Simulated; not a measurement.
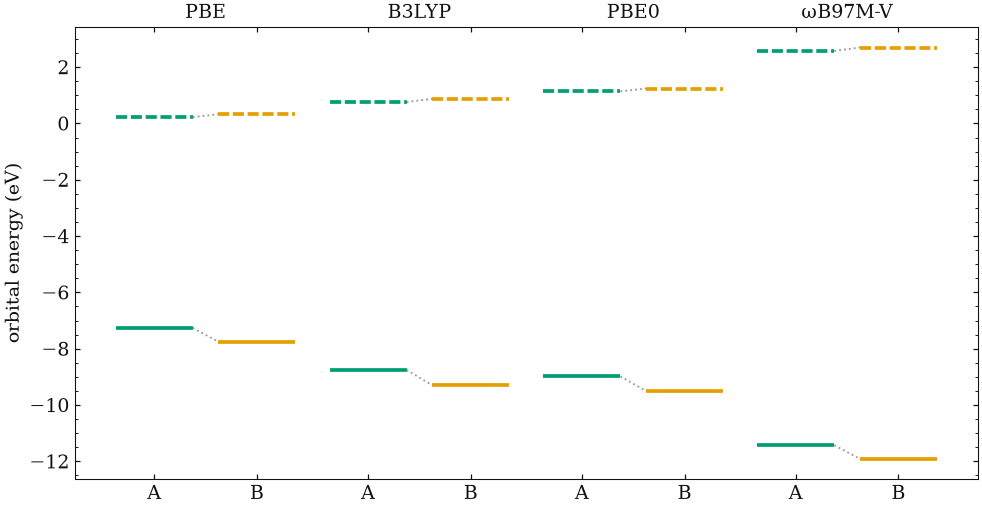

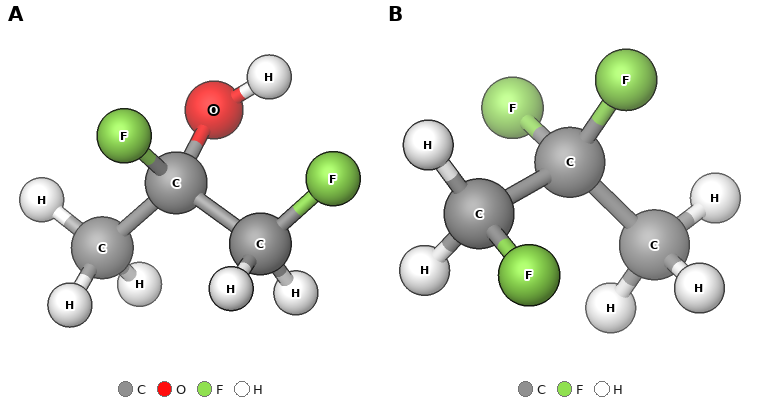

One change: A, C₃H₆F₂O (SMILES C[C@@](O)(F)CF), becomes B, C₃H₅F₃ (SMILES CC(F)(F)CF). OH on C is replaced by F. HOMO (solid) and LUMO (dashed) computed in def2-TZVPP at PBE0-D4/def2-TZVP geometries, both minima by their frequencies, gas phase. Empty levels above zero depend strongly on the basis.

Q: What does the change do to HOMO and LUMO?

A: PBE: the HOMO falls by 0.50 eV, the LUMO rises by 0.10 eV, and the separation goes from 7.48 to 8.08 eV. B3LYP: the HOMO falls by 0.54 eV, the LUMO rises by 0.11 eV, and the separation goes from 9.52 to 10.17 eV. PBE0: the HOMO falls by 0.52 eV, the LUMO rises by 0.10 eV, and the separation goes from 10.12 to 10.74 eV. ωB97M-V: the HOMO falls by 0.48 eV, the LUMO rises by 0.12 eV, and the separation goes from 14.00 to 14.61 eV.

Q: Do the functionals agree on the effect?

A: They agree on the direction for both levels; the HOMO shift lies between −0.54 and −0.48 eV and the LUMO shift between 0.10 and 0.12 eV, while the separations themselves differ by up to 6.5 eV between functionals.

Note: one conformer of each flexible molecule.
